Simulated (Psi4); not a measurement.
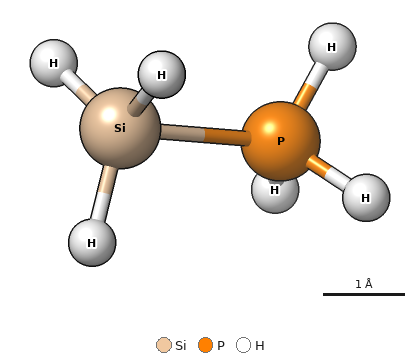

**Figure 1.** The input geometry (ball-and-stick view, seen at a tilt).

**Field calculation of SiPH6 (charge +1)**

The run: field calculation of SiPH6, charge +1, SMILES [SiH3][PH3+]. Method and program: HF/3-21G, RHF, in an applied electric field (Psi4 1.11).

The geometry comes from this level: GFN2-xTB.

Output
```
Psi4 1.11 release

   => Loading Basis Set <=

    Name: 3-21G
    Role: ORBITAL
    Keyword: BASIS

         ---------------------------------------------------------
                                   SCF
                              RHF Reference
                        1 Threads,   1525 MiB Core
         ---------------------------------------------------------

  ==> Geometry <==

    Molecular point group: c1
    Full point group: C1

    Geometry (in Angstrom), charge = 1, multiplicity = 1:

       Center              X                  Y                   Z               Mass
    ------------   -----------------  -----------------  -----------------  -----------------
         SI          -0.470960000000     0.566370000000    -1.099950000000    27.976926534650
         P            0.365010000000    -0.443380000000     0.859200000000    30.973761998420
         H           -0.094330000000    -0.437370000000    -2.091670000000     1.007825032230
         H           -1.888550000000     0.663780000000    -0.763060000000     1.007825032230
         H            0.295360000000     1.809660000000    -1.096990000000     1.007825032230
         H            0.210770000000     0.229090000000     2.051630000000     1.007825032230
         H            1.715080000000    -0.712290000000     0.918170000000     1.007825032230
         H           -0.132380000000    -1.675860000000     1.222670000000     1.007825032230

  Running in c1 symmetry.

  Rotational constants: A =      1.57386  B =      0.16270  C =      0.16270 [cm^-1]
  Rotational constants: A =  47183.07935  B =   4877.69508  C =   4877.50860 [MHz]
  Nuclear repulsion =   97.132203012980199

  Charge       = 1
  Multiplicity = 1
  Electrons    = 34
  Nalpha       = 17
  Nbeta        = 17

  ==> Algorithm <==

  SCF Algorithm Type is CD.
  DIIS enabled.
  MOM disabled.
  Fractional occupation disabled.
  Guess Type is SAD.
  Energy threshold   = 1.00e-06
  Density threshold  = 1.00e-06
  Integral threshold = 1.00e-12

  ==> Primary Basis <==

  Basis Set: 3-21G
    Blend: 3-21G
    Number of shells: 26
    Number of basis functions: 38
    Number of Cartesian functions: 38
    Spherical Harmonics?: false
    Max angular momentum: 1

  ==> Integral Setup <==

  ==> CDJK: Cholesky-decomposed J/K Matrices <==

    J tasked:                     Yes
    K tasked:                     Yes
    wK tasked:                     No
    Integrals threads:              1
    Memory [MiB]:                1144
    Algorithm:                   Core
    Integral Cache:              NONE
    Schwarz Cutoff:             1E-12
    Cholesky tolerance:      1.00E-04
    No. Cholesky vectors:         153

  Perturbing V by 0.002000 mu(z).
  Minimum eigenvalue in the overlap matrix is 1.4476627427E-02.
  Reciprocal condition number of the overlap matrix is 3.8548432836E-03.
    Using symmetric orthogonalization.

  ==> Pre-Iterations <==

  SCF Guess: Superposition of Atomic Densities via on-the-fly atomic UHF (no occupation information).

   -------------------------
    Irrep   Nso     Nmo
   -------------------------
     A         38      38
   -------------------------
    Total      38      38
   -------------------------

  ==> Iterations <==

                        Total Energy        Delta E     RMS |[F,P]|

   @RHF iter SAD:  -629.39039790709910   -6.29390e+02   0.00000e+00
   @RHF iter   1:  -629.54443356942102   -1.54036e-01   4.58405e-03 ADIIS/DIIS
   @RHF iter   2:  -629.57554692419671   -3.11134e-02   1.04433e-03 ADIIS/DIIS
   @RHF iter   3:  -629.57745925737913   -1.91233e-03   2.97889e-04 ADIIS/DIIS
   @RHF iter   4:  -629.57761131219695   -1.52055e-04   7.34393e-05 DIIS
   @RHF iter   5:  -629.57762557872479   -1.42665e-05   8.81465e-06 DIIS
   @RHF iter   6:  -629.57762575322340   -1.74499e-07   1.48049e-06 DIIS
   @RHF iter   7:  -629.57762575885477   -5.63136e-09   1.40430e-07 DIIS
  Energy and wave function converged.

  ==> Post-Iterations <==

    Orbital Energies [Eh]
    ---------------------

    Doubly Occupied:

       1A    -79.636846     2A    -68.522005     3A     -7.719477
       4A     -6.338262     5A     -5.604434     6A     -5.604185
       7A     -5.604182     8A     -4.433112     9A     -4.432753
      10A     -4.432744    11A     -1.146804    12A     -0.947285
      13A     -0.785287    14A     -0.784708    15A     -0.700672
      16A     -0.699738    17A     -0.685993

    Virtual:

      18A     -0.090134    19A     -0.051380    20A     -0.051157
      21A      0.033343    22A      0.034664    23A      0.052144
      24A      0.076854    25A      0.266375    26A      0.281299
      27A      0.281616    28A      0.338527    29A      0.383428
      30A      0.383667    31A      0.403163    32A      0.637153
      33A      1.011227    34A      1.047728    35A      1.048626
      36A      1.141034    37A      1.177298    38A      1.178369

    Final Occupation by Irrep:
              A
    DOCC [    17 ]
    NA   [    17 ]
    NB   [    17 ]

  @RHF Final Energy:  -629.57762575885477

   => Energetics <=

    Nuclear Repulsion Energy =             97.1322030129801988
    One-Electron Energy =               -1057.2626886598650344
    Two-Electron Energy =                 330.5528598880300137
    Total Energy =                       -629.5776257588547651

Computation Completed

Properties will be evaluated at   0.000000,   0.000000,   0.000000 [a0]

Properties computed using the SCF density matrix

 Multipole Moments:

 ------------------------------------------------------------------------------------
     Multipole            Electronic (a.u.)      Nuclear  (a.u.)        Total (a.u.)
 ------------------------------------------------------------------------------------

 L = 1.  Multiply by 2.5417464519 to convert [e a0] to [Debye]
 Dipole X            :          1.9838870           -1.9130453            0.0708417
 Dipole Y            :         -2.2746190            2.1835596           -0.0910593
 Dipole Z            :          4.3926500           -4.2907177            0.1019323
 Magnitude           :                                                    0.1539498

 ------------------------------------------------------------------------------------

	total time  =          1 seconds =       0.02 minutes
```

Standard output
```
scf energy: -629.5776257589 Eh
```

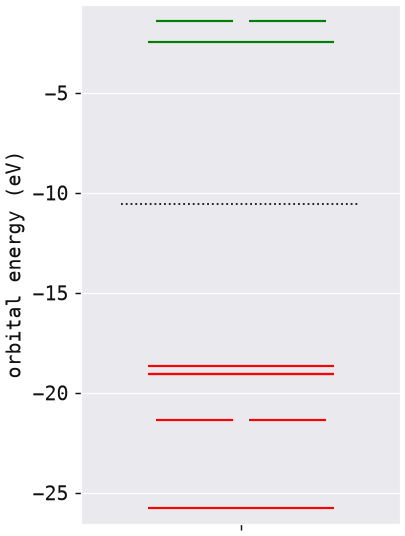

**Figure 2.** Orbital energies near the frontier; the dotted line parts filled from empty levels, and levels within 0.02 eV of each other stand side by side. Highest filled −18.67 eV, lowest empty −2.45 eV, 16.22 eV apart.

This output came from the following input.

Input (run.py)
```python
import psi4

psi4.set_memory(1600000000)
psi4.set_num_threads(1)
psi4.set_output_file('output.dat', False)

with open('h6psi.xyz') as f:
    atoms = ''.join(f.readlines()[2:])
geom = psi4.geometry('1 1\n' + atoms + 'symmetry c1\nno_reorient\nno_com')

psi4.set_options({
    'basis': '3-21G',
    'scf_type': 'cd',
    'perturb_h': True,
    'perturb_with': 'dipole',
    'perturb_dipole': [0.0, 0.0, 0.002],
})

result, w = psi4.energy("scf", molecule=geom, return_wfn=True)
print(f'scf energy: {result:.10f} Eh')
```

File h6psi.xyz
```
8
H6PSi
Si    -0.470960     0.566370    -1.099950
P      0.365010    -0.443380     0.859200
H     -0.094330    -0.437370    -2.091670
H     -1.888550     0.663780    -0.763060
H      0.295360     1.809660    -1.096990
H      0.210770     0.229090     2.051630
H      1.715080    -0.712290     0.918170
H     -0.132380    -1.675860     1.222670
```

Run as:
```bash
python run.py
```

Results in brief

```tsv
quantity	value
outcome	converged
total energy	−629.577626 hartree
basis functions	38
HOMO	−18.67 eV
LUMO	−2.45 eV
hardware	1 thread of Intel Xeon (Granite Rapids), 64 GiB of memory available, shared host
wall time	1.4 s
peak memory	0.18 GiB
```
